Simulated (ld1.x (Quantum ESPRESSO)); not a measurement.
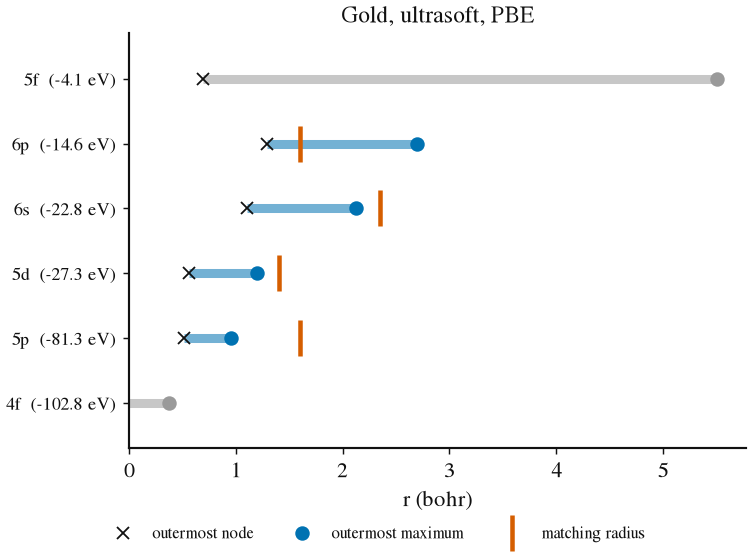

Outer shells of the all-electron reference atom: each bar runs from the outermost node (or the nucleus) to the outermost maximum of u(r); the tick is the radius chosen for the pseudo-wave. Shells without a tick have no pseudo-wave of their own. Levels, nodes and maxima are from ld1.x, scalar-relativistic.

- Radii against the shells: 5p: 1.60 bohr, outside the maximum; 5d: 1.40 bohr, outside the maximum; 6s: 2.35 bohr, outside the maximum; 6p: 1.60 bohr, between node and maximum.

**Run report: Au, pseudopotential generation (part 1 of 2)**

- system: gold (Au, Z = 79), core [Kr] 4d10 4f14 5s2, reference valence 5p6 5d9 6s0 6p0 (an ion of charge +2), valence charge 17.
- method: ultrasoft potential, PBE, scalar-relativistic, made with ld1.x (Quantum ESPRESSO) 7.5

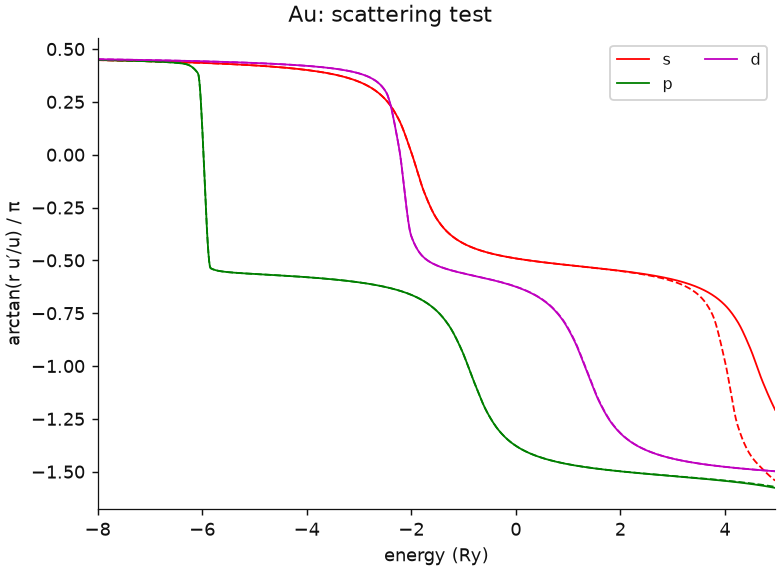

Unwrapped phase arctan(r u′/u) in units of π against energy, all-electron (solid) and pseudo (dashed); the pseudo phase is matched to the all-electron one at the reference energy. Here u = r R(r). A near-vertical step is a level narrower than the spacing of the points behind the curves.

- Ghost states: Going away from the reference energies, the phases part by more than π/2 in: s at about 4.3 Ry (above its reference energy, pseudo phase lower). Such a step is either a state that only one of the two atoms has or an ordinary level shifted in energy. The separate test gives: no ghost state below the valence levels in the s, p, d, f channels.
- First channel to depart above its reference energy: the s channel: its phase error passes 0.05 rad 4.9 Ry above its reference energy, while p stays within 0.05 rad to the top of the range.
- Range over which the phases agree within 0.05 rad: s: up to about 3.2 Ry; p: over the whole range drawn; d: over the whole range drawn.

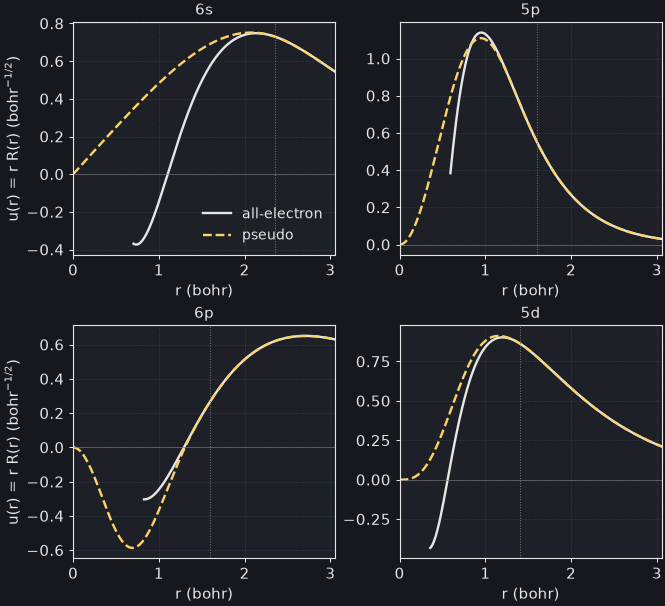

Partial waves u(r) = r R(r), all-electron (solid) and pseudo (dashed). Dotted lines mark the matching radii. The innermost oscillations of some all-electron curves aren't drawn. Pseudo-waves: 6s has no node; 5p has no node; 6p has a node at about 1.3 bohr; 5d has no node. A node in 6p is allowed, since a lower shell of the same l is also in the valence.

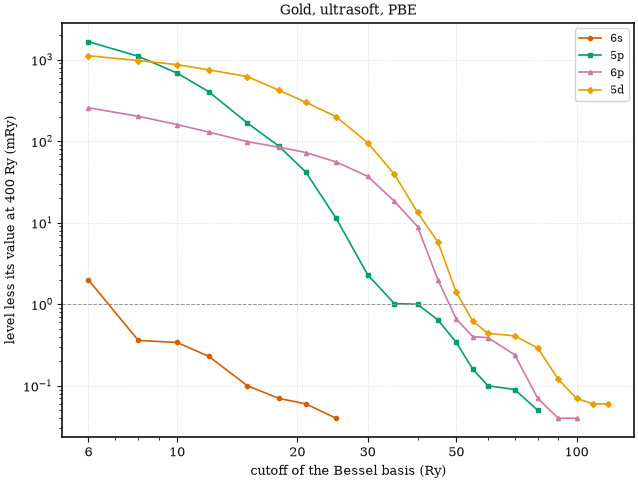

The pseudo-atom Hamiltonian at the reference potential is diagonalised in spherical Bessel functions (20 bohr box) up to the cutoff. Curves: distance of each valence level from its value at 400 Ry.

- Cutoffs for 10 and 1 mRy in the occupation-weighted sum of levels: 55 Ry and 100 Ry, on the ladder of cutoffs that was run.
- Hardest occupied shell: 5d: its level needs 55 Ry to come within 1 mRy, against 45 Ry for 5p.
- Cutoffs from which each level stays within 1 mRy: 6s: 8 Ry; 5p: 45 Ry; 6p: 50 Ry; 5d: 55 Ry.

Input and output of the run follow.

## The input
```
 &input
   title='Au', zed=79., rel=1, dft='PBE', iswitch=3,
   config='[Xe] 4f14 5d9 6s0 6p0',
   nld=3, rlderiv=2.55, eminld=-8.0, emaxld=5.0, deld=0.04
 /
 &inputp
   pseudotype=3, tm=.true., lloc=-2, rcloc=2.25,
   nlcc=.true., rcore=1.35,
   which_augfun='PSQ', rmatch_augfun_nc=.true.,
   file_pseudopw='Au.UPF', file_wfcaegen='ae.wfc', file_wfcncgen='nc.wfc', file_beta='beta', file_chi='chi', file_wfcusgen='us.wfc'
 /
6
6S  1  0   0.00   0.00  2.15  2.35  0.0
6S  1  0   0.00  -0.25  2.15  2.35  0.0
5P  2  1   6.00   0.00  1.40  1.60  0.0
6P  3  1   0.00   0.00  1.40  1.60  0.0
5D  3  2   9.00   0.00  1.20  1.40  0.0
5D  3  2   0.00   4.00  1.20  1.40  0.0
 &test
   configts(1)='5p6 5d9 6s0 6p0'
 /
```

## Input of the test run
```
 &input
   title='Au', zed=79., rel=1, dft='PBE', iswitch=2,
   config='[Xe] 4f14 5d9 6s0 6p0'
 /
 &test
   file_pseudo='Au.UPF', nconf=8,
   configts(1)='5p6 5d9 6s0 6p0',
   configts(2)='5p6 5d10 6s1 6p0',
   configts(3)='5p6 5d10 6s0 6p0',
   configts(4)='5p6 5d8 6s0 6p0',
   configts(5)='5p6 5d9 6s1 6p1',
   configts(6)='5p5 5d10 6s1 6p0',
   configts(7)='5p6 5d10 6s0.5 6p0',
   configts(8)='5p6 5d9 6s2 6p0'
 /
```

Launched with:
```bash
ld1.x < Au.in > Au.out
```

## Log
```
     Program LD1 v.7.5
     --------------------------- All-electron run ----------------------------

     Au
     scalar relativistic calculation

     atomic number is 79.00
     dft =PBE   lsd =0 sic =0 latt =0  beta=0.20 tr2=1.0E-14
     Exchange-correlation= PBE
                           (   1   4   3   4   0   0   0)
     mesh =1279 r(mesh) = 100.03820 a.u. xmin = -7.00 dx = 0.01250
     1 Ry =  13.60569312 eV, c = 137.03599908

     n l     nl                  e(Ry)          e(Ha)          e(eV)
     1 0     1S 1( 2.00)     -5939.4516     -2969.7258    -80810.3559
     2 0     2S 1( 2.00)     -1049.2423      -524.6212    -14275.6689
     2 1     2P 1( 6.00)      -907.1333      -453.5666    -12342.1767
     3 0     3S 1( 2.00)      -248.8669      -124.4334     -3386.0065
     3 1     3P 1( 6.00)      -207.6567      -103.8283     -2825.3129
     4 0     4S 1( 2.00)       -55.2668       -27.6334      -751.9425
     4 1     4P 1( 6.00)       -41.7569       -20.8784      -568.1314
     3 2     3D 1(10.00)      -163.6837       -81.8418     -2227.0299
     5 0     5S 1( 2.00)        -9.5553        -4.7776      -130.0064
     5 1     5P 1( 6.00)        -5.9751        -2.9876       -81.2959
     4 2     4D 1(10.00)       -25.5496       -12.7748      -347.6195
     4 3     4F 1(14.00)        -7.5584        -3.7792      -102.8371
     5 2     5D 1( 9.00)        -2.0090        -1.0045       -27.3341
     6 0     6S 1( 0.00)        -1.6726        -0.8363       -22.7571
     6 1     6P 1( 0.00)        -1.0741        -0.5370       -14.6133

     final scf error:  8.6E-15 reached in  27 iterations

     Etot =  -38021.500442 Ry,  -19010.750221 Ha, -517308.867095 eV

     Ekin =   42553.586011 Ry,   21276.793005 Ha,  578971.032545 eV
     Encl =  -94500.502526 Ry,  -47250.251263 Ha,-1285744.837340 eV
     Eh   =   14648.694758 Ry,    7324.347379 Ha,  199305.645527 eV
     Exc  =    -723.278685 Ry,    -361.639342 Ha,   -9840.707826 eV

     normalization and overlap integrals

     s(1S/1S) =  1.000000  <r> =   0.0169  <r2> =    0.0004  r(max) =   0.0104
     s(2S/2S) =  1.000000  <r> =   0.0711  <r2> =    0.0060  r(max) =   0.0604
     s(2P/2P) =  1.000000  <r> =   0.0642  <r2> =    0.0050  r(max) =   0.0501
     s(3S/3S) =  1.000000  <r> =   0.1838  <r2> =    0.0386  r(max) =   0.1704
     s(3P/3P) =  1.000000  <r> =   0.1851  <r2> =    0.0397  r(max) =   0.1683
     s(4S/4S) =  1.000000  <r> =   0.4070  <r2> =    0.1869  r(max) =   0.3841
     s(4P/4P) =  1.000000  <r> =   0.4335  <r2> =    0.2136  r(max) =   0.4038
     s(3D/3D) =  1.000000  <r> =   0.1677  <r2> =    0.0329  r(max) =   0.1378
     s(5S/5S) =  1.000000  <r> =   0.9260  <r2> =    0.9620  r(max) =   0.8441
     s(5P/5P) =  1.000000  <r> =   1.0687  <r2> =    1.2909  r(max) =   0.9565
     s(4D/4D) =  1.000000  <r> =   0.4584  <r2> =    0.2427  r(max) =   0.4088
     s(4F/4F) =  1.000000  <r> =   0.4985  <r2> =    0.3013  r(max) =   0.3746
     s(5D/5D) =  1.000000  <r> =   1.4963  <r2> =    2.6214  r(max) =   1.1979
     s(6S/6S) =  1.000000  <r> =   2.4331  <r2> =    6.6477  r(max) =   2.1288
     s(6P/6P) =  1.000000  <r> =   3.1038  <r2> =   10.8281  r(max) =   2.6995

     ------------------------ End of All-electron run ------------------------

     --------------------- Generating US pseudopotential ---------------------

      Generating local potential from pseudized AE potential:
      Matching radius rcloc =   2.2500
      Enforcing V''(0)=0 (lloc=-2)

      Local pseudo, rcloc= 2.238 Estimated cut-off energy=     6.27 Ry

      Computing core charge for nlcc:

       r > 1.36 : true rho core
       r < 1.36 : rho core = a sin(br)/r    a=   2.40  b=   2.04

      Integrated core pseudo-charge :   1.95
      Wfc-us  6S rcutus= 2.353  Estimated cut-off energy=     8.38 Ry
      Wfc-us  6S rcutus= 2.353  Estimated cut-off energy=    11.17 Ry
      Wfc-us  5P rcutus= 1.617  Estimated cut-off energy=    32.66 Ry
      Wfc-us  6P rcutus= 1.617  Estimated cut-off energy=    59.85 Ry
      Wfc-us  5D rcutus= 1.392  Estimated cut-off energy=    58.43 Ry
      Wfc-us  5D rcutus= 1.392  Estimated cut-off energy=   248.34 Ry

     Q pseudized with Bessel functions
     Expected ecutrho=     318.8649 due to l1=  2   l2=  2

     ------------------- End of pseudopotential generation -------------------

     --------------------------- All-electron run ----------------------------

     Au
     scalar relativistic calculation

     atomic number is 79.00
     dft =PBE   lsd =0 sic =0 latt =0  beta=0.20 tr2=1.0E-14
     Exchange-correlation= PBE
                           (   1   4   3   4   0   0   0)
     mesh =1279 r(mesh) = 100.03820 a.u. xmin = -7.00 dx = 0.01250
     1 Ry =  13.60569312 eV, c = 137.03599908

     n l     nl                  e(Ry)          e(Ha)          e(eV)
     1 0     1S 1( 2.00)     -5939.4516     -2969.7258    -80810.3559
     2 0     2S 1( 2.00)     -1049.2423      -524.6212    -14275.6689
     2 1     2P 1( 6.00)      -907.1333      -453.5666    -12342.1767
     3 0     3S 1( 2.00)      -248.8669      -124.4334     -3386.0065
     3 1     3P 1( 6.00)      -207.6567      -103.8283     -2825.3129
     4 0     4S 1( 2.00)       -55.2668       -27.6334      -751.9425
     4 1     4P 1( 6.00)       -41.7569       -20.8784      -568.1314
     3 2     3D 1(10.00)      -163.6837       -81.8418     -2227.0299
     5 0     5S 1( 2.00)        -9.5553        -4.7776      -130.0064
     5 1     5P 1( 6.00)        -5.9751        -2.9876       -81.2959
     4 2     4D 1(10.00)       -25.5496       -12.7748      -347.6195
     4 3     4F 1(14.00)        -7.5584        -3.7792      -102.8371
     5 2     5D 1( 9.00)        -2.0090        -1.0045       -27.3341
     6 0     6S 1( 0.00)        -1.6726        -0.8363       -22.7571
     6 1     6P 1( 0.00)        -1.0741        -0.5370       -14.6133

     final scf error:  8.6E-15 reached in  27 iterations

     Etot =  -38021.500442 Ry,  -19010.750221 Ha, -517308.867095 eV

     Ekin =   42553.586011 Ry,   21276.793005 Ha,  578971.032545 eV
     Encl =  -94500.502526 Ry,  -47250.251263 Ha,-1285744.837340 eV
     Eh   =   14648.694758 Ry,    7324.347379 Ha,  199305.645527 eV
     Exc  =    -723.278685 Ry,    -361.639342 Ha,   -9840.707826 eV

     normalization and overlap integrals

     s(1S/1S) =  1.000000  <r> =   0.0169  <r2> =    0.0004  r(max) =   0.0104
     s(2S/2S) =  1.000000  <r> =   0.0711  <r2> =    0.0060  r(max) =   0.0604
     s(2P/2P) =  1.000000  <r> =   0.0642  <r2> =    0.0050  r(max) =   0.0501
     s(3S/3S) =  1.000000  <r> =   0.1838  <r2> =    0.0386  r(max) =   0.1704
     s(3P/3P) =  1.000000  <r> =   0.1851  <r2> =    0.0397  r(max) =   0.1683
     s(4S/4S) =  1.000000  <r> =   0.4070  <r2> =    0.1869  r(max) =   0.3841
     s(4P/4P) =  1.000000  <r> =   0.4335  <r2> =    0.2136  r(max) =   0.4038
     s(3D/3D) =  1.000000  <r> =   0.1677  <r2> =    0.0329  r(max) =   0.1378
     s(5S/5S) =  1.000000  <r> =   0.9260  <r2> =    0.9620  r(max) =   0.8441
     s(5P/5P) =  1.000000  <r> =   1.0687  <r2> =    1.2909  r(max) =   0.9565
     s(4D/4D) =  1.000000  <r> =   0.4584  <r2> =    0.2427  r(max) =   0.4088
     s(4F/4F) =  1.000000  <r> =   0.4985  <r2> =    0.3013  r(max) =   0.3746
     s(5D/5D) =  1.000000  <r> =   1.4963  <r2> =    2.6214  r(max) =   1.1979
     s(6S/6S) =  1.000000  <r> =   2.4331  <r2> =    6.6477  r(max) =   2.1288
     s(6P/6P) =  1.000000  <r> =   3.1038  <r2> =   10.8281  r(max) =   2.6995

     ------------------------ End of All-electron run ------------------------

     Computing logarithmic derivative in   2.55186
     Computing logarithmic derivative in   2.55186
     Computing the partial wave expansion
     R is outside the sphere for l=    0 j= 0.00
     R is outside the sphere for l=    0 j= 0.00
     R is outside the sphere for l=    1 j= 0.00
     R is outside the sphere for l=    1 j= 0.00
     R is outside the sphere for l=    2 j= 0.00
     R is outside the sphere for l=    2 j= 0.00

     ---------------------- Testing the pseudopotential ----------------------

     Au
     scalar relativistic calculation

     atomic number is 79.00   valence charge is 17.00
     dft =PBE   lsd =0 sic =0 latt =0  beta=0.20 tr2=1.0E-14
     mesh =1279 r(mesh) = 100.03820 xmin = -7.00 dx = 0.01250

     n l     nl             e AE (Ry)        e PS (Ry)    De AE-PS (Ry)
     2 1     5P   1( 6.00)       -5.97514       -5.97514       -0.00000
     3 2     5D   1( 9.00)       -2.00902       -2.00902        0.00000
     1 0     6S   1( 0.00)       -1.67262       -1.67262        0.00000
     3 1     6P   1( 0.00)       -1.07406       -1.07406       -0.00000

     eps = 2.2E-17  iter =  4

     Etot =  -38021.500442 Ry,  -19010.750221 Ha, -517308.867095 eV
     Etotps =  -204.781011 Ry,    -102.390505 Ha,   -2786.187588 eV

     Ekin =      86.613895 Ry,      43.306948 Ha,    1178.442080 eV
     Encl =    -348.881670 Ry,    -174.440835 Ha,   -4746.776943 eV
     Ehrt =     153.887512 Ry,      76.943756 Ha,    2093.746262 eV
     Ecxc =     -23.751096 Ry,     -11.875548 Ha,    -323.150119 eV
     (Ecc =      -1.847912 Ry,      -0.923956 Ha,     -25.142128 eV)
     Epseu=     -72.649652 Ry,     -36.324826 Ha,    -988.448867 eV

     ---------------------- End of pseudopotential test ----------------------
```

## Output of the test run (extracts)
```
     ---------------------- Testing the pseudopotential ----------------------

     Au
     scalar relativistic calculation

     atomic number is 79.00   valence charge is 17.00
     dft =PBE   lsd =0 sic =0 latt =0  beta=0.20 tr2=1.0E-14
     mesh =1279 r(mesh) = 100.03820 xmin = -7.00 dx = 0.01250

     n l     nl             e AE (Ry)        e PS (Ry)    De AE-PS (Ry)
     2 1     5P   1( 6.00)       -5.97514       -5.97514       -0.00000
     3 2     5D   1( 9.00)       -2.00902       -2.00902        0.00000
     1 0     6S   1( 0.00)       -1.67262       -1.67262        0.00000
     3 1     6P   1( 0.00)       -1.07406       -1.07406       -0.00000

     eps = 2.3E-17  iter =  4

     Etot =  -38021.500442 Ry,  -19010.750221 Ha, -517308.867094 eV
     Etotps =  -204.781011 Ry,    -102.390505 Ha,   -2786.187588 eV

     Ekin =      86.613895 Ry,      43.306948 Ha,    1178.442080 eV
     Encl =    -348.881670 Ry,    -174.440835 Ha,   -4746.776943 eV
     Ehrt =     153.887512 Ry,      76.943756 Ha,    2093.746262 eV
     Ecxc =     -23.751096 Ry,     -11.875548 Ha,    -323.150119 eV
     (Ecc =      -1.847912 Ry,      -0.923956 Ha,     -25.142128 eV)
     Epseu=     -72.649652 Ry,     -36.324826 Ha,    -988.448867 eV

     ---------------------- End of pseudopotential test ----------------------

     ---------------------- Testing the pseudopotential ----------------------

     Au
     scalar relativistic calculation

     atomic number is 79.00   valence charge is 17.00
     dft =PBE   lsd =0 sic =0 latt =0  beta=0.20 tr2=1.0E-14
     mesh =1279 r(mesh) = 100.03820 xmin = -7.00 dx = 0.01250

     n l     nl             e AE (Ry)        e PS (Ry)    De AE-PS (Ry)
     2 1     5P   1( 6.00)       -4.39388       -4.39232       -0.00156
     3 2     5D   1(10.00)       -0.50544       -0.50489       -0.00055
     1 0     6S   1( 1.00)       -0.42349       -0.42318       -0.00031
     3 1     6P   1( 0.00)       -0.05661       -0.05673        0.00013

     eps = 6.2E-15  iter = 12

     Etot =  -38023.750736 Ry,  -19011.875368 Ha, -517339.483893 eV
     Etotps =  -207.031088 Ry,    -103.515544 Ha,   -2816.801453 eV
     dEtot_ae =      -2.250293 Ry
     dEtot_ps =      -2.250078 Ry,   Delta E=      -0.000216 Ry

     Ekin =      87.141730 Ry,      43.570865 Ha,    1185.623636 eV
     Encl =    -375.724368 Ry,    -187.862184 Ha,   -5111.990443 eV
     Ehrt =     178.641574 Ry,      89.320787 Ha,    2430.542441 eV
     Ecxc =     -25.040324 Ry,     -12.520162 Ha,    -340.690960 eV
     (Ecc =      -1.847912 Ry,      -0.923956 Ha,     -25.142128 eV)
     Epseu=     -72.049701 Ry,     -36.024851 Ha,    -980.286126 eV

     ---------------------- End of pseudopotential test ----------------------

     ---------------------- Testing the pseudopotential ----------------------

     Au
     scalar relativistic calculation

     atomic number is 79.00   valence charge is 17.00
     dft =PBE   lsd =0 sic =0 latt =0  beta=0.20 tr2=1.0E-14
     mesh =1279 r(mesh) = 100.03820 xmin = -7.00 dx = 0.01250

     n l     nl             e AE (Ry)        e PS (Ry)    De AE-PS (Ry)
     2 1     5P   1( 6.00)       -5.02315       -5.02141       -0.00174
     3 2     5D   1(10.00)       -1.12658       -1.12605       -0.00053
     1 0     6S   1( 0.00)       -0.97100       -0.97065       -0.00035
     3 1     6P   1( 0.00)       -0.49333       -0.49331       -0.00002

     eps = 1.5E-15  iter = 13

     Etot =  -38023.059216 Ry,  -19011.529608 Ha, -517330.075284 eV
     Etotps =  -206.339683 Ry,    -103.169842 Ha,   -2807.394406 eV
     dEtot_ae =      -1.558773 Ry
     dEtot_ps =      -1.558672 Ry,   Delta E=      -0.000101 Ry

     Ekin =      88.170879 Ry,      44.085440 Ha,    1199.625926 eV
     Encl =    -364.891230 Ry,    -182.445615 Ha,   -4964.598102 eV
     Ehrt =     168.257109 Ry,      84.128554 Ha,    2289.254588 eV
     Ecxc =     -24.647549 Ry,     -12.323774 Ha,    -335.346985 eV
     (Ecc =      -1.847912 Ry,      -0.923956 Ha,     -25.142128 eV)
     Epseu=     -73.228892 Ry,     -36.614446 Ha,    -996.329833 eV

     ---------------------- End of pseudopotential test ----------------------
```

(Continued in part 2.) Outcome of the run: generated.

Cost: the run behind this took 3.3 s (wall time) on one thread (processor not recorded).
